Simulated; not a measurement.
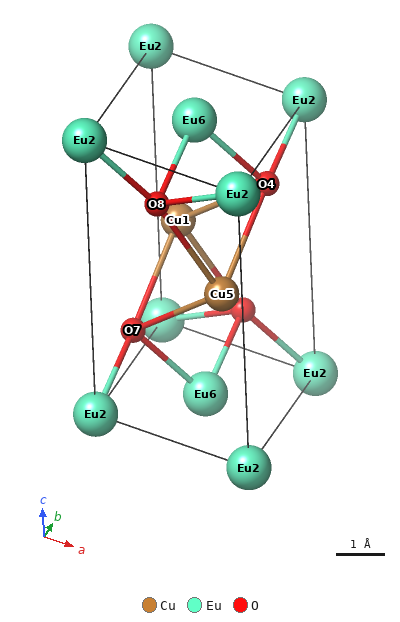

**Figure 1.** The structure (ball-and-stick view of the reduced cell, seen slightly off an axis; atoms are numbered from 1 in the order of the input). An atom can appear more than once, as a periodic image. Near neighbours in the periodic cell (some may lie outside the picture): Cu has 6 O at 2.74 Å; Eu has 6 O at 2.36 Å; O has 3 Cu at 2.74 Å and 3 Eu at 2.36 Å.

## Single-point calculation, with input and output: EuCuO2 (part 1 of 4)

- system: EuCuO2 (R-3m, 8 atoms in the cell)
- method: DFT r2SCAN+U, scalar-relativistic, plane waves, PAW, Ueff = 1 eV on Eu atom 2 f; Ueff = 1 eV on Eu atom 6 f, spin-polarised

The structure was built on a prototype by a generator; it need not be a known phase. It belongs to a series of runs on one base structure; here: random orbitals: random, high filling. Figures and captions count atoms from 1; the log counts them from 0 in places.

Log:
```
Warning: crystal.symmetry: narrowed to the stabiliser of the occupation matrices — unitary ops 4 → 2, anti-unitary 4 → 0; lowered by the specified shells (site 1, l: f), (site 5, l: f); largest admitted image defect 4.4e-16, smallest excluded 4.6e-1 — at a splitting's scale: the group the occupation matrices' own texture admits
Cu: projections on atomic orbitals take those of the free atom [Ne] 3s2 3p6 3d10 4s1, of charge +0.00 (hamiltonian.pseudopotentials.projection_atoms); the dataset's partial waves leave at most 2.0e-6 of an orbital's norm unspanned inside its sphere
Eu: projections on atomic orbitals take those of the free atom [Kr 4d10] 4f7 5s2 5p6 5d0 6s2, of charge +0.00 (hamiltonian.pseudopotentials.projection_atoms); the dataset's partial waves leave at most 1.0e-3 of an orbital's norm unspanned inside its sphere
O: projections on atomic orbitals take those of the free atom [He] 2s2 2p4, of charge +0.00 (hamiltonian.pseudopotentials.projection_atoms); the dataset's partial waves leave at most 1.9e-8 of an orbital's norm unspanned inside its sphere
Engine: dft, aarch64-unknown-linux-gnu
Pseudopotentials: kind: paw
Pseudopotential: Cu, paw, valence charge 19, recommended cutoff 500 eV (meta_gga), Cu.paw
Pseudopotential: Eu, paw, valence charge 17, recommended cutoff 500 eV (meta_gga), Eu.paw
Pseudopotential: O, paw, valence charge 6, recommended cutoff 500 eV (meta_gga), O.paw
Functional definition: r2SCAN
  parameter k0 = 0.174
  parameter k1 = 0.065
  parameter a1 = 4.9479
  exchange = r2scan_x(k0 = k0, k1 = k1, a1 = a1)
  correlation = r2scan_c
Crystal: 8 atoms, lattice volume = 129.863 Å³
Basis set: ecut = 500 eV, 3293 PW (Γ), exchange–correlation on 200×200×400 points (64 copies of the dense FFT grid, shifted against one another)
Bands: 65, of which v1, the nominal top of the filled ones, is band 48 counted from 1 (47 counted from 0)
Symmetry: 2 space group operations
k-points: 56 of 108
Non-local potential: Cu, projectors of the file, l = 0: 3, l = 1: 2, l = 2: 3, l = 3: 1
Non-local potential: Eu, projectors of the file, l = 0: 3, l = 1: 2, l = 2: 2, l = 3: 3
Non-local potential: O, projectors of the file, l = 0: 2, l = 1: 2, l = 2: 1
PAW form: soft (Blöchl's): semilocal exchange-correlation on the pseudo side does not see the compensation charge
PAW frozen core: Cu, regenerated for the run's functional (the file was generated under x = pbe(κ = 0.804, μ = 0.2195149727645171), c = pbe(β = 0.06672455060314922))
PAW frozen core: Eu, regenerated for the run's functional (the file was generated under x = pbe(κ = 0.804, μ = 0.2195149727645171), c = pbe(β = 0.06672455060314922))
PAW frozen core: O, regenerated for the run's functional (the file was generated under x = pbe(κ = 0.804, μ = 0.2195149727645171), c = pbe(β = 0.06672455060314922))
PAW one-centre angular grid: Cu, 590 points (default); XC on 160 Gauss nodes
PAW one-centre angular grid: Eu, 2702 points (default); XC on 160 Gauss nodes
PAW one-centre angular grid: O, 302 points (default); XC on 160 Gauss nodes
Initial density: superposition of atomic densities (chi_scale 0.1, normalization cell, long waves kept whole (reshape's long-wave potential 1.19 eV rms))
Starting moments: Σ|m| = 12 μB on 2 of 8 sites
Initial wavefunctions: pseudopotential atomic-orbital guess
Functional: x = r2scan, c = r2scan; τ floored in thin density (d = 2e-4 eV/Å³)
```

Cost: the run behind this (8 atoms in its input) took 2.5 min of wall time on 8 threads of Arm Neoverse V2, with a peak memory of 2.8 GiB. Command: `dft run input.yaml --threads 8 --pin off --max-ram 12288MiB --backend cpu --events-out ev --progress --plain --runs-dir out`. The host was shared with other jobs. The program was a development build.
